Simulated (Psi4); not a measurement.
Single-point calculation, with input and output: CH3CuS

System: CH3CuS, SMILES C[S][Cu].
Method: wB97X-D/def2-TZVP, RKS (Psi4 1.11).

The geometry comes from this level: PBE0-D4/def2-TZVP.

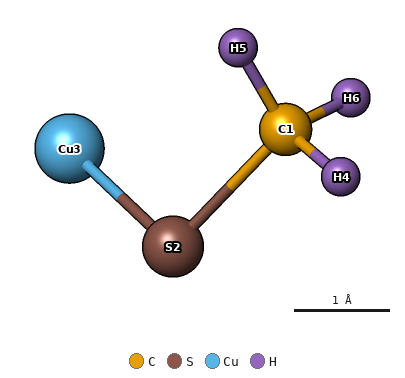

Figure 1. The input geometry (ball-and-stick view, seen at a tilt; atoms are numbered from 1 in the order of the input). Sticks mark near contacts.

### Input file (job.inp)
```
memory 1600 MB

molecule geom {
  C     -0.361000     0.349400    -0.319400
  S      0.131700    -1.355400     0.081400
  Cu     1.727000    -1.126700     1.456800
  H     -1.184100     0.271400    -1.032500
  H      0.446800     0.908800    -0.789900
  H     -0.718300     0.888500     0.557300
  symmetry c1
}

set globals {
  basis    def2-TZVP
  scf_type df
  guess    modhuckel
}

e_tot = energy("wb97x-d")
```

Run as:
```bash
psi4 job.inp job.out -n 1
```

### The program's output
```
Psi4 1.11 release

   => Loading Basis Set <=

    Name: DEF2-TZVP
    Role: ORBITAL
    Keyword: BASIS

   => WB97X-D: Empirical Dispersion <=

    Chai and Head-Gordon Dispersion Correction

        s6 =       1.000000

         ---------------------------------------------------------
                                   SCF
                              RKS Reference
                        1 Threads,   1525 MiB Core
         ---------------------------------------------------------

  ==> Geometry <==

    Molecular point group: c1
    Full point group: C1

    Geometry (in Angstrom), charge = 0, multiplicity = 1:

       Center              X                  Y                   Z               Mass
    ------------   -----------------  -----------------  -----------------  -----------------
         C           -1.335218845944     1.331523210914    -1.130593525578    12.000000000000
         S           -0.842518845944    -0.373276789086    -0.729793525578    31.972071174400
         CU           0.752781154056    -0.144576789086     0.645606474422    62.929597720000
         H           -2.158318845944     1.253523210914    -1.843693525578     1.007825032230
         H           -0.527418845944     1.890923210914    -1.601093525578     1.007825032230
         H           -1.692518845944     1.870623210914    -0.253893525578     1.007825032230

  Running in c1 symmetry.

  Rotational constants: A =      0.58766  B =      0.10474  C =      0.09042 [cm^-1]
  Rotational constants: A =  17617.51274  B =   3139.87824  C =   2710.62825 [MHz]
  Nuclear repulsion =  206.599805922127842

  Charge       = 0
  Multiplicity = 1
  Electrons    = 54
  Nalpha       = 27
  Nbeta        = 27

  ==> Algorithm <==

  SCF Algorithm Type is DF.
  DIIS enabled.
  MOM disabled.
  Fractional occupation disabled.
  Guess Type is MODHUCKEL.
  Energy threshold   = 1.00e-06
  Density threshold  = 1.00e-06
  Integral threshold = 1.00e-12

  ==> Primary Basis <==

  Basis Set: DEF2-TZVP
    Blend: DEF2-TZVP
    Number of shells: 51
    Number of basis functions: 131
    Number of Cartesian functions: 148
    Spherical Harmonics?: true
    Max angular momentum: 3

  ==> DFT Potential <==

   => LibXC <=

    Version 7.1.2

   => Composite Functional: WB97X-D <=

    wB97X-D Hyb-GGA Exchange-Correlation Functional

    Deriv               =              1
    GGA                 =           TRUE
    Meta                =          FALSE

    Exchange Hybrid     =           TRUE
    MP2 Hybrid          =          FALSE

   => Exchange-Correlation Functionals <=

    1.0000   wB97X-D range-separated functional

   => Exact (HF) Exchange <=

    0.7780            HF,LR [omega = 0.2000]
    0.2220               HF

   => LibXC Density Thresholds  <==

    XC_HYB_GGA_XC_WB97X_D:  1.00E-14

   => Molecular Quadrature <=

    Radial Scheme          =       TREUTLER
    Pruning Scheme         =           NONE
    Nuclear Scheme         =       TREUTLER

    Blocking Scheme        =         OCTREE
    BS radius alpha        =              1
    Pruning alpha          =              1
    Radial Points          =             75
    Spherical Points       =            302
    Total Points           =         130522
    Total Blocks           =           1036
    Max Points             =            256
    Max Functions          =            128
    Weights Tolerance      =       1.00E-15

   => Loading Basis Set <=

    Name: (DEF2-TZVP AUX)
    Role: JKFIT
    Keyword: DF_BASIS_SCF

  ==> Integral Setup <==

  DFHelper Memory: AOs need 0.201 GiB; user supplied 0.758 GiB.
  SCF_SUBTYPE=INCORE selected. In-core MEM_DF algorithm will be used.
  Using in-core AOs.

  ==> MemDFJK: Density-Fitted J/K Matrices <==

    J tasked:                   Yes
    K tasked:                   Yes
    wK tasked:                  Yes
    Omega:                2.000E-01
    Memory [MiB]:               776
    Algorithm:                 Core
    Schwarz Cutoff:           1E-12
    Mask sparsity (%):       2.8670
    Fitting Condition:        1E-10

   => Auxiliary Basis Set <=

  Basis Set: (DEF2-TZVP AUX)
    Blend: DEF2-UNIVERSAL-JKFIT
    Number of shells: 139
    Number of basis functions: 521
    Number of Cartesian functions: 681
    Spherical Harmonics?: true
    Max angular momentum: 6

  Cached 100.0% of DFT collocation blocks in 0.360 [GiB].

  Minimum eigenvalue in the overlap matrix is 1.5701293469E-03.
  Reciprocal condition number of the overlap matrix is 2.3026926638E-04.
    Using symmetric orthogonalization.

  ==> Pre-Iterations <==

   -------------------------------------------------------
    Irrep   Nso     Nmo     Nalpha   Nbeta   Ndocc  Nsocc
   -------------------------------------------------------
     A        131     131      27      27      27       0
   -------------------------------------------------------
    Total     131     131      27      27      27       0
   -------------------------------------------------------

  ==> Iterations <==

                           Total Energy        Delta E     RMS |[F,P]|

   @DF-RKS iter   1: -2074.59901446871663   -2.07460e+03   2.99665e-02 ADIIS/DIIS
   @DF-RKS iter   2: -2020.80166206203239    5.37974e+01   6.92507e-02 ADIIS/DIIS
   @DF-RKS iter   3: -2078.49095317934780   -5.76893e+01   5.56302e-03 ADIIS/DIIS
   @DF-RKS iter   4: -2078.55491072929635   -6.39575e-02   5.64349e-03 ADIIS/DIIS
   @DF-RKS iter   5: -2078.67291641371958   -1.18006e-01   1.61059e-03 ADIIS/DIIS
   @DF-RKS iter   6: -2078.68998059553132   -1.70642e-02   5.24960e-04 ADIIS/DIIS
   @DF-RKS iter   7: -2078.69190115670608   -1.92056e-03   1.84187e-04 ADIIS/DIIS
   @DF-RKS iter   8: -2078.69205101660464   -1.49860e-04   4.38517e-05 DIIS
   @DF-RKS iter   9: -2078.69207573948597   -2.47229e-05   2.47494e-05 DIIS
   @DF-RKS iter  10: -2078.69208064594659   -4.90646e-06   7.18034e-06 DIIS
   @DF-RKS iter  11: -2078.69208249638677   -1.85044e-06   3.30013e-06 DIIS
   @DF-RKS iter  12: -2078.69208314711295   -6.50726e-07   1.40159e-06 DIIS
   @DF-RKS iter  13: -2078.69208322658278   -7.94698e-08   3.84092e-07 DIIS
  Energy and wave function converged.

  ==> Post-Iterations <==

   Electrons on quadrature grid:
      Ntotal   =   53.9999855119 ; deviation = -1.449e-05

    Orbital Energies [Eh]
    ---------------------

    Doubly Occupied:

       1A   -323.254941     2A    -88.976870     3A    -38.969608
       4A    -34.153042     5A    -34.152619     6A    -34.151507
       7A    -10.288877     8A     -8.009671     9A     -5.957884
      10A     -5.954348    11A     -5.949902    12A     -4.414131
      13A     -2.905288    14A     -2.899589    15A     -2.897379
      16A     -0.838900    17A     -0.690931    18A     -0.497811
      19A     -0.494111    20A     -0.436762    21A     -0.394172
      22A     -0.392537    23A     -0.378892    24A     -0.378814
      25A     -0.370134    26A     -0.311590    27A     -0.280020

    Virtual:

      28A     -0.028620    29A      0.086714    30A      0.133434
      31A      0.143096    32A      0.158920    33A      0.167990
      34A      0.196695    35A      0.204715    36A      0.222180
      37A      0.238114    38A      0.247327    39A      0.272828
      40A      0.280519    41A      0.305313    42A      0.324764
      43A      0.353019    44A      0.367618    45A      0.411430
      46A      0.418351    47A      0.467231    48A      0.506368
      49A      0.514644    50A      0.525710    51A      0.572917
      52A      0.573244    53A      0.597897    54A      0.605773
      55A      0.670314    56A      0.790435    57A      0.892695
      58A      0.897753    59A      0.956515    60A      0.962637
      61A      1.016970    62A      1.022353    63A      1.047603
      64A      1.049137    65A      1.069021    66A      1.082947
      67A      1.242469    68A      1.554425    69A      1.565275
      70A      1.592669    71A      1.620364    72A      1.649422
      73A      1.649728    74A      1.696539    75A      1.704382
      76A      1.718187    77A      1.780805    78A      1.791728
      79A      1.818234    80A      1.825551    81A      1.863547
      82A      1.880588    83A      1.935002    84A      1.956002
      85A      1.993080    86A      2.081234    87A      2.103297
      88A      2.164401    89A      2.232894    90A      2.253761
      91A      2.267881    92A      2.341889    93A      2.407365
      94A      2.425323    95A      2.646406    96A      2.646662
      97A      2.655961    98A      2.717583    99A      2.761931
     100A      2.876577   101A      3.054186   102A      3.139322
     103A      3.162981   104A      3.215301   105A      3.426004
     106A      3.467573   107A      3.492120   108A      3.603712
     109A      3.645997   110A      3.652780   111A      3.696740
     112A      3.757515   113A      3.757678   114A      3.788455
     115A      3.825000   116A      3.934320   117A      4.290398
     118A      4.334055   119A      4.478262   120A      5.866052
     121A      5.867201   122A      5.869790   123A      5.869793
     124A      5.879896   125A      5.881919   126A      5.965961
     127A      9.011371   128A      9.190871   129A      9.387999
     130A     19.077675   131A     22.246514

    Final Occupation by Irrep:
              A
    DOCC [    27 ]
    NA   [    27 ]
    NB   [    27 ]

  @DF-RKS Final Energy: -2078.69208322658278

   => Energetics <=

    Nuclear Repulsion Energy =            206.5998059221278425
    One-Electron Energy =               -3303.3682603796410149
    Two-Electron Energy =                1091.4619497940725523
    DFT Exchange-Correlation Energy =     -73.3840855858214383
    Empirical Dispersion Energy =          -0.0014929773207040
    VV10 Nonlocal Energy =                  0.0000000000000000
    Total Energy =                      -2078.6920832265827812

Computation Completed

Properties will be evaluated at   0.000000,   0.000000,   0.000000 [a0]

Properties computed using the SCF density matrix

 Multipole Moments:

 ------------------------------------------------------------------------------------
     Multipole            Electronic (a.u.)      Nuclear  (a.u.)        Total (a.u.)
 ------------------------------------------------------------------------------------

 L = 1.  Multiply by 2.5417464519 to convert [e a0] to [Debye]
 Dipole X            :          8.7043994           -7.6330152            1.0713843
 Dipole Y            :         -4.7675723            5.3650334            0.5974611
 Dipole Z            :          7.4232907           -6.4937611            0.9295296
 Magnitude           :                                                    1.5391067

 ------------------------------------------------------------------------------------

	total time  =          9 seconds =       0.15 minutes

    Psi4 run time: 0:00:09.21
```

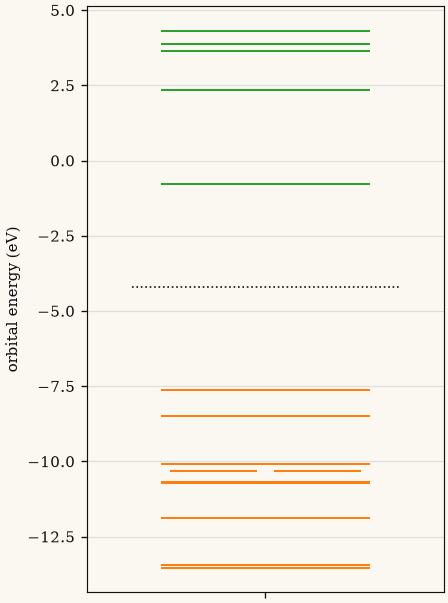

Figure 2. Orbital energies near the frontier; the dotted line parts filled from empty levels, and levels within 0.02 eV of each other stand side by side. Highest filled −7.62 eV, lowest empty −0.78 eV, 6.84 eV apart.

### Results in brief

- outcome: converged
- total energy: −2078.692083 hartree
- dispersion energy: −0.001493 hartree
- basis functions: 131
- HOMO: −7.62 eV
- LUMO: −0.78 eV
- dipole moment: 3.91 D
- hardware: 1 thread of Intel Xeon (Sapphire Rapids), 16 GiB of memory available, shared host
- wall time: 11 s
- peak memory: 0.8 GiB
